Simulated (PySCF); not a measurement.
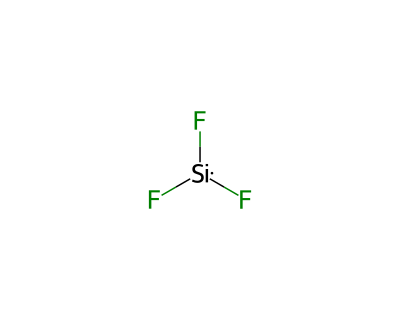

Skeletal drawing of a molecule. Charge 0, doublet.

> Give its SMILES.

F[Si](F)F

> Give the formula, hydrogens included.

SiF3.

> An optimisation with PBE0/def2-TZVP gave a structure of which point group?

C3v.

The parts below concern this one geometry. Atoms keep their numbers from picture to picture. The computed structure is the end point of a PBE0/def2-TZVP optimisation.

## Shape

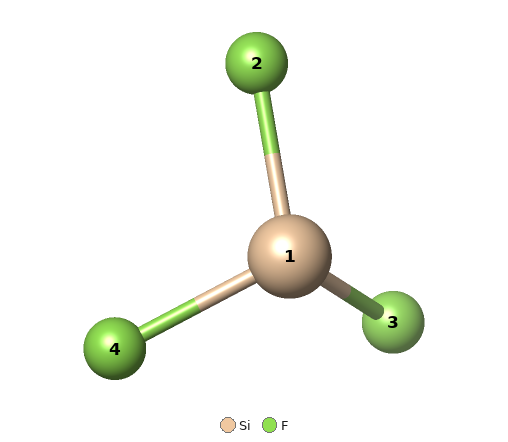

Atoms carry their numbers in the input.

Which atoms are bonded, and how long are the bonds?

```tsv
bond	length (Å)	order
Si1–F2	1.581	single
Si1–F3	1.581	single
Si1–F4	1.581	single
```

## Charges

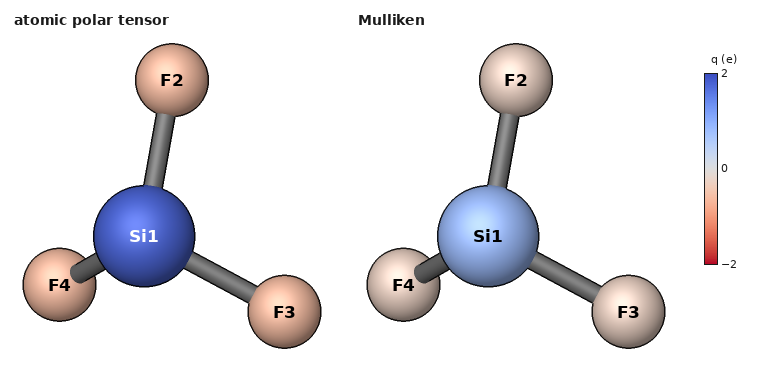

Atomic charges of one calculation by 2 schemes, on one colour scale. Level of theory: PBE0/def2-TZVP (PySCF 2.14.0).

> Which scheme gives the most polar picture (largest mean size of the charges)?

The atomic polar tensor charges are the largest in size here.

List the charges (e), one line for each set of equivalent atoms.

```
      atom  atomic polar tensor  Mulliken
       Si1                 1.75      0.78
F2, F3, F4                −0.58     −0.26
```

## Thermal motion

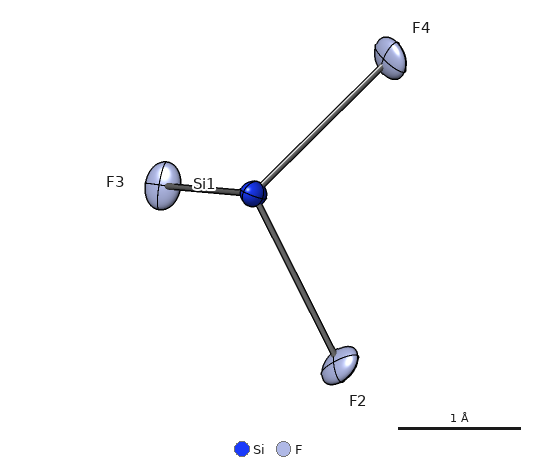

Displacement ellipsoids at the 50 % level, enlarged 2 times, from the internal vibrations of the free molecule (harmonic, no overall translation or rotation; no half-axis is drawn under 0.075 Å). Vibrations computed with UKS-based PBE0, Si def2-TZVP, F def2-TZVP; non-relativistic; density fitting (PySCF 2.14.0). Temperature: 600 K.

List U_eq and the three principal root-mean-square amplitudes for each kind of atom.

| atom | U_eq (Å²) | rms amplitudes (Å) |
| --- | --- | --- |
| Si1 | 0.0014 | 0.035, 0.035, 0.041 |
| F2, F3, F4 | 0.0024 | 0.020, 0.052, 0.064 |

## Spin distribution

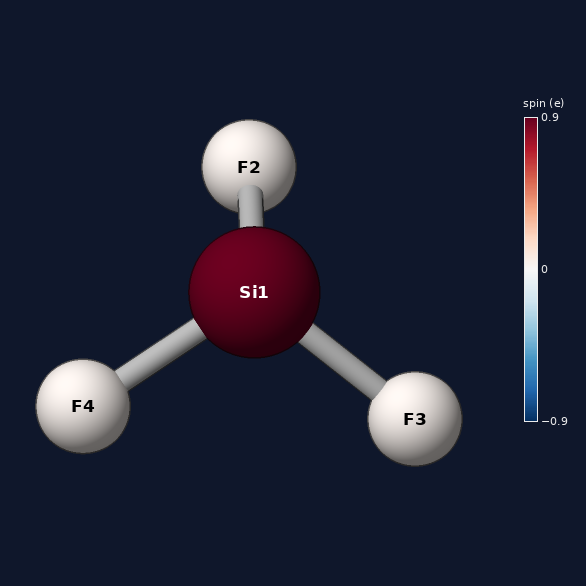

Atoms are coloured by their Mulliken spin populations. Level of theory: UKS-based PBE0, Si def2-TZVP, F def2-TZVP; non-relativistic; density fitting (PySCF 2.14.0).

List the Mulliken spin populations.

```tsv
atom	value (e)
Si1	0.89
F2	0.04
F3	0.04
F4	0.04
```

Mulliken values depend strongly on the basis set.

Cost: the PySCF run behind this (4 atoms in its input) took 31 s of wall time on 4 threads of Arm Neoverse V1. The host was shared with other jobs, which can slow a run.
